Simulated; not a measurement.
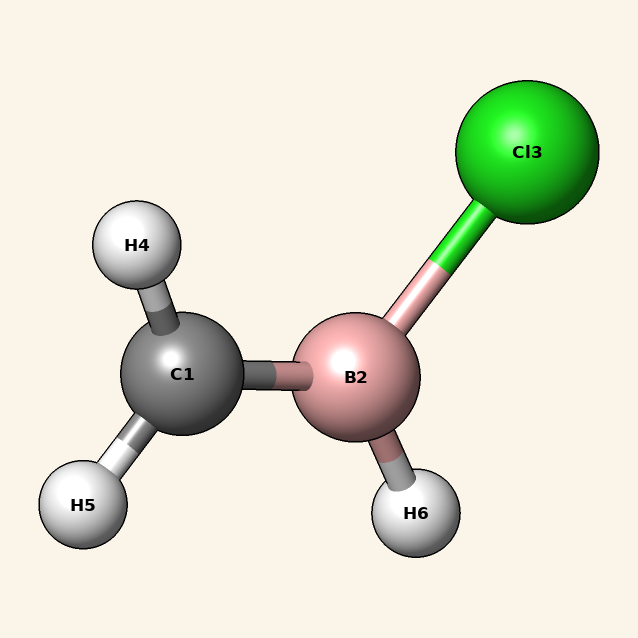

Atoms carry their numbers in the input. The species has charge −1 and is a spin singlet. The geometry was computed by an optimisation with PBE-D4/def2-SVPD. No frequency run is at hand to confirm it as a minimum.

Estimate the angles B2–C1–H4, B2–C1–H5, H4–C1–H5, C1–B2–Cl3, C1–B2–H6, Cl3–B2–H6.

| angle | degrees |
| --- | --- |
| B2–C1–H4 | 124.6 |
| B2–C1–H5 | 121.3 |
| H4–C1–H5 | 114.1 |
| C1–B2–Cl3 | 121.6 |
| C1–B2–H6 | 128.6 |
| Cl3–B2–H6 | 109.8 |

Time and hardware: the calculation behind this (6 atoms in its input) needed 8.5 s of wall time on 2 threads of AMD EPYC 9R45. The host was shared with other jobs. The program was a development build.
